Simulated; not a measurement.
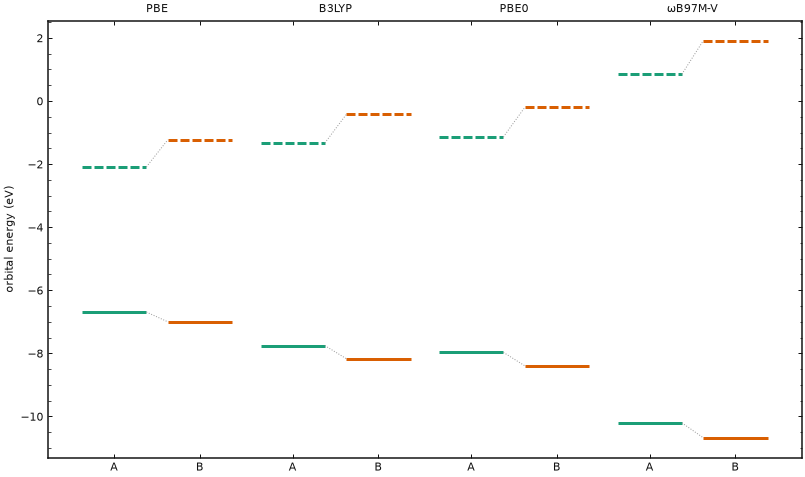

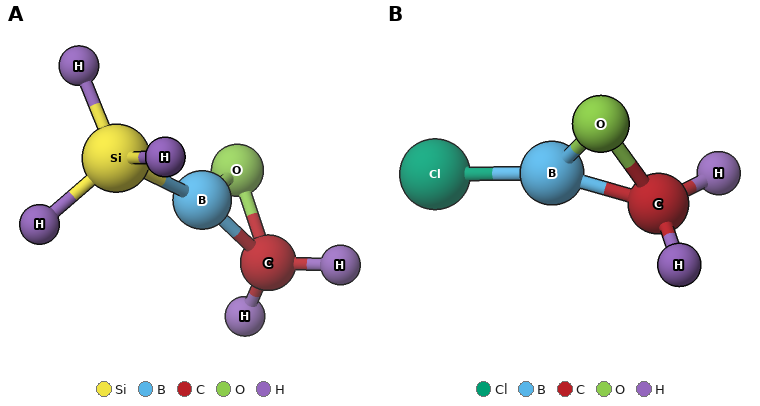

One change: A, CH₅BOSi (SMILES [SiH3]B1CO1), becomes B, CH₂BClO (SMILES ClB1CO1). SiH₃ on B is replaced by Cl. HOMO (solid) and LUMO (dashed) computed in def2-TZVPP at PBE0-D4/def2-TZVP geometries, both minima by their frequencies, gas phase. Empty levels above zero depend strongly on the basis.

Question: What does the change do to HOMO and LUMO?

Answer: PBE: the HOMO falls by 0.31 eV, the LUMO rises by 0.86 eV, and the separation goes from 4.60 to 5.77 eV. B3LYP: the HOMO falls by 0.42 eV, the LUMO rises by 0.90 eV, and the separation goes from 6.42 to 7.74 eV. PBE0: the HOMO falls by 0.43 eV, the LUMO rises by 0.94 eV, and the separation goes from 6.83 to 8.19 eV. ωB97M-V: the HOMO falls by 0.47 eV, the LUMO rises by 1.06 eV, and the separation goes from 11.05 to 12.59 eV.

Question: Do the functionals agree on the effect?

Answer: They agree on the direction for both levels; the HOMO shift lies between −0.47 and −0.31 eV and the LUMO shift between 0.86 and 1.06 eV, while the separations themselves differ by up to 6.8 eV between functionals.
